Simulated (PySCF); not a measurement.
C₆H₆N (charge −1): geometry relaxation

The run: geometry relaxation of C₆H₆N, charge −1. Method and program: PBE0-D3(BJ)/ma-def2-SVP geometry optimisation, gas phase (PySCF 2.14.0).

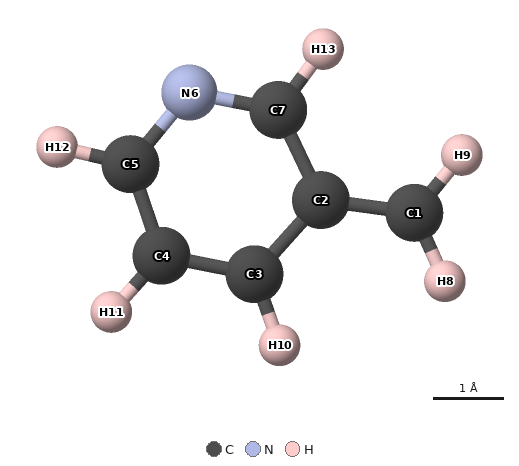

Figure 1. The input geometry (ball-and-stick view, seen on its broad side; atoms are numbered from 1 in the order of the input). Bond lengths as drawn: C–C 1.36 to 1.44 Å, C–H 1.08 to 1.09 Å and C–N 1.31 to 1.34 Å.

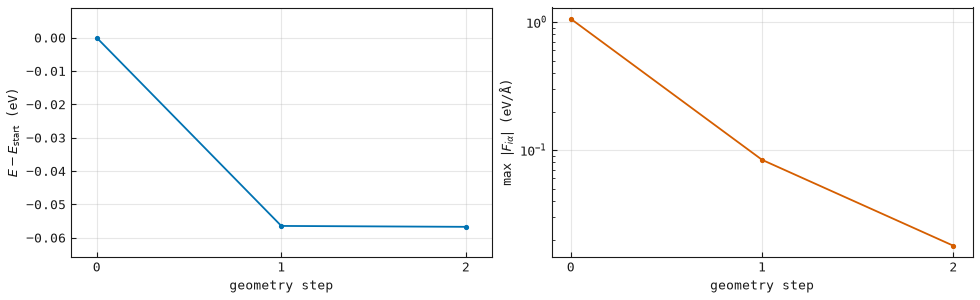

Figure 2. Progress of the relaxation, step by step (steps are counted from 0).

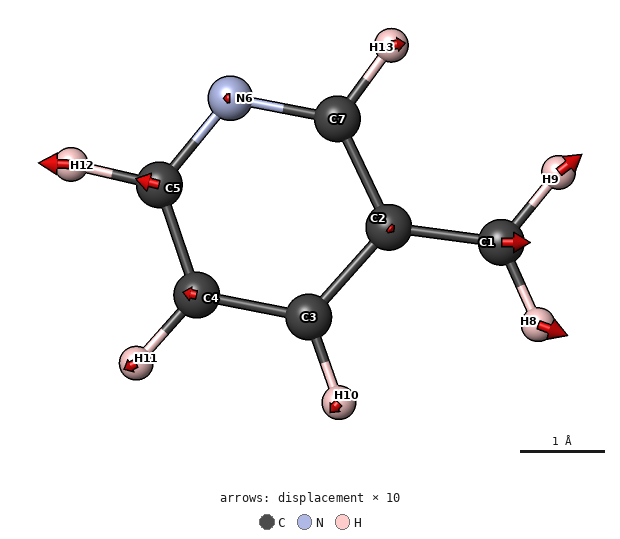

Figure 3. The starting structure with the displacements as red arrows, magnified 10 times (ball-and-stick view, seen on its broad side). The two geometries are laid on each other by the best rigid fit. Over 2 geometry steps the energy falls by 0.057 eV. The largest force component goes from 1.1 to 0.018 eV/Å. The largest move after the best rigid fit is that of H12, 0.041 Å. Largest moves by element: H 0.041 Å, C 0.036 Å, N 0.009 Å. Among the contacts that change: C1–C2 1.361 → 1.389 Å, C3–C4 1.368 → 1.384 Å, C1–H8 1.081 → 1.094 Å, C2–C7 1.440 → 1.451 Å. (Atoms are counted from 1 in the order of the input.)

These pictures come from the run below.

## Input file
```
{"job": {"xc": "PBE0", "basis": "ma-def2-SVP", "d3": "d3bj", "grid": 1, "kind": "geom"}, "charge": -1, "multiplicity": 1}
C     -1.972496     0.223706     0.223362
C     -0.630017     0.029400     0.118583
C      0.339560     1.091287     0.105196
C      1.675398     0.814114    -0.000402
C      2.107576    -0.509023    -0.097522
N      1.247153    -1.535778    -0.090799
C     -0.030016    -1.274998     0.010356
H     -2.401325     1.213145     0.303191
H     -2.665821    -0.605142     0.229232
H     -0.009753     2.118968     0.180274
H      2.408016     1.620230    -0.009912
H      3.160481    -0.765273    -0.184354
H     -0.684694    -2.147565     0.011464
```

The first line tells a small driver script what to run in PySCF; the rest is the geometry in Å.

Launched with:
```bash
OMP_NUM_THREADS=1 python <driver script> task.json out
```

## The program's output
```
step   0  E = -286.45778775  max force = 0.020610
step   1  E = -286.45986197  max force = 0.001631
step   2  E = -286.45987180  max force = 0.000349
optimisation converged
```

## Trajectory as extended XYZ (Å, eV, eV/Å), 3 frames, from step=0 to step=2
```
13
Properties=species:S:1:pos:R:3:forces:R:3 step=0 energy=-7794.91344
C    -1.9725    0.2237    0.2234   -1.0598   0.1138   0.0774
C    -0.6300    0.0294    0.1186    0.8688   0.1099  -0.0512
C     0.3396    1.0913    0.1052   -0.3865   0.0427   0.0268
C     1.6754    0.8141   -0.0004    0.3142  -0.0513  -0.0302
C     2.1076   -0.5090   -0.0975    0.5309  -0.2236  -0.0461
N     1.2471   -1.5358   -0.0908    0.1997  -0.0487  -0.0199
C    -0.0300   -1.2750    0.0104   -0.1750  -0.2432   0.0034
H    -2.4013    1.2131    0.3032   -0.1344   0.4593   0.0336
H    -2.6658   -0.6051    0.2292   -0.2865  -0.4233  -0.0015
H    -0.0097    2.1190    0.1803   -0.0906   0.2703   0.0228
H     2.4080    1.6202   -0.0099    0.1744   0.1872  -0.0034
H     3.1605   -0.7653   -0.1844    0.3660   0.0135  -0.0220
H    -0.6847   -2.1476    0.0115   -0.3213  -0.2068   0.0104
13
Properties=species:S:1:pos:R:3:forces:R:3 step=1 energy=-7794.96988
C    -2.0074    0.2294    0.2265   -0.0839   0.0200   0.0077
C    -0.6380    0.0373    0.1201    0.0672  -0.0331  -0.0082
C     0.3445    1.0910    0.1037   -0.0219   0.0578   0.0049
C     1.6934    0.8058   -0.0048    0.0744   0.0295  -0.0033
C     2.1384   -0.5213   -0.1015   -0.0805  -0.0009   0.0043
N     1.2533   -1.5369   -0.0914    0.0371  -0.0114  -0.0029
C    -0.0325   -1.2770    0.0112   -0.0066  -0.0186   0.0001
H    -2.4341    1.2336    0.3075    0.0028  -0.0059  -0.0006
H    -2.6975   -0.6195    0.2322    0.0080   0.0000  -0.0002
H     0.0070    2.1318    0.1790    0.0042  -0.0197  -0.0014
H     2.4254    1.6235   -0.0152   -0.0131  -0.0126   0.0003
H     3.2012   -0.7725   -0.1881    0.0090  -0.0118  -0.0013
H    -0.7058   -2.1481    0.0138    0.0032   0.0066   0.0004
13
Properties=species:S:1:pos:R:3:forces:R:3 step=2 energy=-7794.97015
C    -2.0076    0.2313    0.2272   -0.0020   0.0000   0.0003
C    -0.6366    0.0381    0.1201   -0.0017  -0.0004  -0.0001
C     0.3459    1.0929    0.1033    0.0057  -0.0086  -0.0006
C     1.6954    0.8062   -0.0057   -0.0130  -0.0059   0.0004
C     2.1356   -0.5226   -0.1023    0.0179  -0.0014  -0.0012
N     1.2520   -1.5386   -0.0915   -0.0091  -0.0022   0.0002
C    -0.0338   -1.2776    0.0116    0.0084   0.0098   0.0001
H    -2.4338    1.2355    0.3080   -0.0011   0.0011   0.0001
H    -2.6965   -0.6183    0.2334   -0.0002   0.0006   0.0003
H     0.0082    2.1328    0.1786   -0.0018   0.0037   0.0003
H     2.4286    1.6217   -0.0167    0.0046   0.0020  -0.0004
H     3.1986   -0.7762   -0.1893   -0.0089   0.0016   0.0005
H    -0.7086   -2.1472    0.0151    0.0011  -0.0004   0.0002
```

## Results in brief

```csv
quantity,value
outcome,converged
total energy,−286.459872 hartree
point group,Cs
hardware,"1 CPU thread, shared host"
wall time,29 s
peak memory,0.6 GiB
```

Hardware: one thread of Intel Xeon Platinum 8175M. The machine was shared with other jobs.
